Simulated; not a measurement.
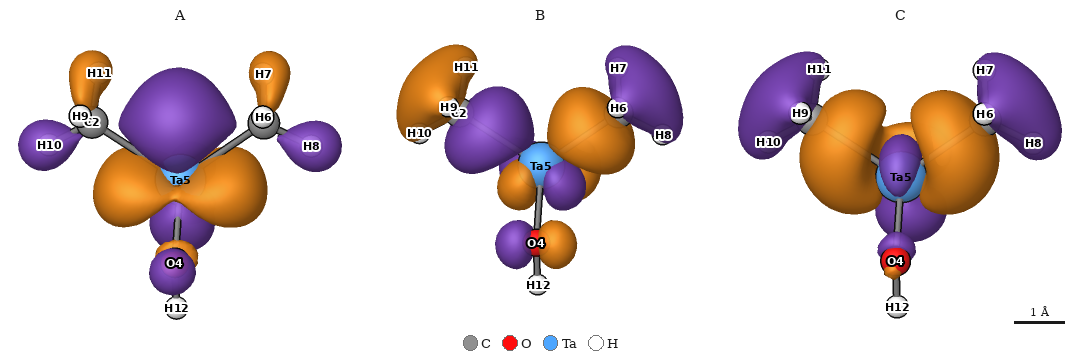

*C$_{2}$H$_{7}$O$_{2}$Ta. Three frontier orbitals at ±0.1 Å⁻³ᐟ² (orange and purple are the two phases), in no order.*

Geometry: PBE0-D4/def2-SVP; core potentials replace the inner electrons of Ta.

Method: isolated molecule in a Gaussian basis; Kohn-Sham density functional theory, functional PBE0.

The calculation's input:

```
crystal:
  periodic: [false, false, false]
  atoms:
    - {symbol: C, position_ang: [-1.632098, -0.048797, -0.911513]}
    - {symbol: C, position_ang: [0.877964, -0.924320, 1.387456]}
    - {symbol: O, position_ang: [1.367438, -0.390551, -1.630379]}
    - {symbol: O, position_ang: [0.802064, 2.112818, -0.059394]}
    - {symbol: Ta, position_ang: [0.427038, 0.270779, -0.351538]}
    - {symbol: H, position_ang: [-2.325196, 0.373637, -0.162182]}
    - {symbol: H, position_ang: [-1.825940, -1.133928, -0.991479]}
    - {symbol: H, position_ang: [-1.875715, 0.394988, -1.891504]}
    - {symbol: H, position_ang: [0.342266, -0.556651, 2.280875]}
    - {symbol: H, position_ang: [1.956448, -0.941825, 1.618217]}
    - {symbol: H, position_ang: [0.570279, -1.969754, 1.203420]}
    - {symbol: H, position_ang: [1.392452, 2.758404, -0.458079]}
basis:
  gaussian:
    orbitals: def2-TZVPD
total_charge: 0
hamiltonian:
  xc: {name: PBE0}
output:
  forces: true
  orbitals: {seedname: orbitals}
```

Command:

```sh
dft run input.yaml --threads 2 --pin off --max-ram 5220MiB --events-out events.jsonl --progress --plain --runs-dir runs
```

Question: Which picture is the HOMO−1, the HOMO and the LUMO?

Answer: C is the HOMO−1 (−8.67 eV). It lies mainly on Ta5 (about 25 %), C1 (about 20 %), C2 (about 20 %) and O3 (about 15 %). B is the HOMO (−8.06 eV). By Hirshfeld shares it lies mainly on Ta5 (about 25 %), C1 (about 25 %), C2 (about 25 %) and O3 (about 10 %). A is the LUMO (−1.25 eV). Its weight (Hirshfeld) is mainly on Ta5 (about 65 %), C1 (about 5 %) and C2 (about 5 %).

Question: What is the HOMO–LUMO gap?

Answer: 6.81 eV between the orbital energies.

The run behind this (12 atoms in its input) took 13 s (wall time) on 2 threads of Arm Neoverse V1. The host was shared, so the time is rough. The program was a development build.
